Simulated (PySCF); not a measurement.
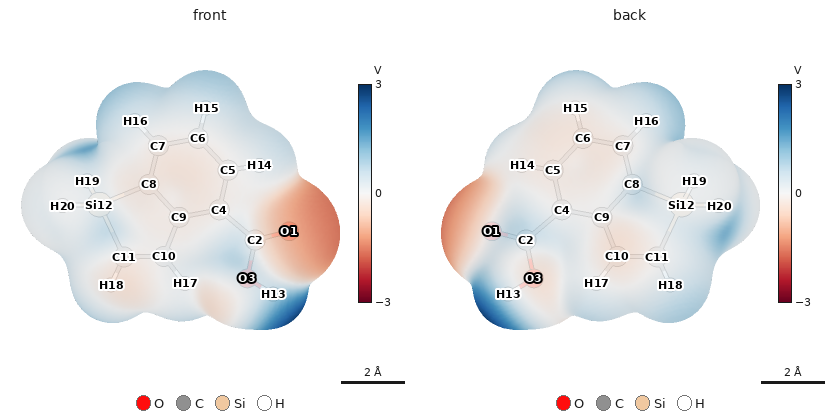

Figure 1: C9H8O2Si (SMILES O=C(O)c1cccc2c1C=C[SiH2]2). The molecular electrostatic potential painted on the density surface at 0.002 e/bohr³, seen from the front and from behind; red is negative and blue positive.

Geometry: PBE0-D3(BJ)/def2-SVP.

Method: PySCF, B3LYP/def2-SVPD, SCF density, gas phase.

```yaml
atoms:
  - { symbol: O, position_ang: [3.5119, 0.3427, -0.8112] }
  - { symbol: C, position_ang: [2.4926, -0.2782, -0.6360] }
  - { symbol: O, position_ang: [2.4548, -1.6079, -0.8033] }
  - { symbol: C, position_ang: [1.2046, 0.3519, -0.2256] }
  - { symbol: C, position_ang: [1.2832, 1.7398, -0.0167] }
  - { symbol: C, position_ang: [0.1768, 2.4812, 0.3664] }
  - { symbol: C, position_ang: [-1.0524, 1.8399, 0.5494] }
  - { symbol: C, position_ang: [-1.1602, 0.4703, 0.3486] }
  - { symbol: C, position_ang: [-0.0327, -0.2996, -0.0418] }
  - { symbol: C, position_ang: [-0.3249, -1.7421, -0.2125] }
  - { symbol: C, position_ang: [-1.5889, -2.1604, 0.0153] }
  - { symbol: Si, position_ang: [-2.6298, -0.6913, 0.5022] }
  - { symbol: H, position_ang: [3.3530, -1.8633, -1.0644] }
  - { symbol: H, position_ang: [2.2544, 2.2142, -0.1683] }
  - { symbol: H, position_ang: [0.2675, 3.5582, 0.5232] }
  - { symbol: H, position_ang: [-1.9265, 2.4240, 0.8510] }
  - { symbol: H, position_ang: [0.4774, -2.4155, -0.5130] }
  - { symbol: H, position_ang: [-1.8634, -3.2114, -0.0961] }
  - { symbol: H, position_ang: [-3.7446, -0.3752, -0.4426] }
  - { symbol: H, position_ang: [-3.1956, -0.7576, 1.8844] }
```

> Describe the electrostatic potential map.

The most negative region (about −1.5 V, or −35 kcal/mol for a unit charge) lies over O1, the most positive (about +2.6 V, or +60 kcal/mol for a unit charge) over H13. O1 is a likely acceptor of a hydrogen bond.

> How polar is the molecule by this calculation?

Its dipole moment is 1.62 D.

Cost: the TDDFT B3LYP/def2-SVPD run behind this (20 atoms in its input) took 4.2 min of wall time on one thread of Arm Neoverse N1, with a peak memory of 1.4 GiB. The host was shared with other jobs.
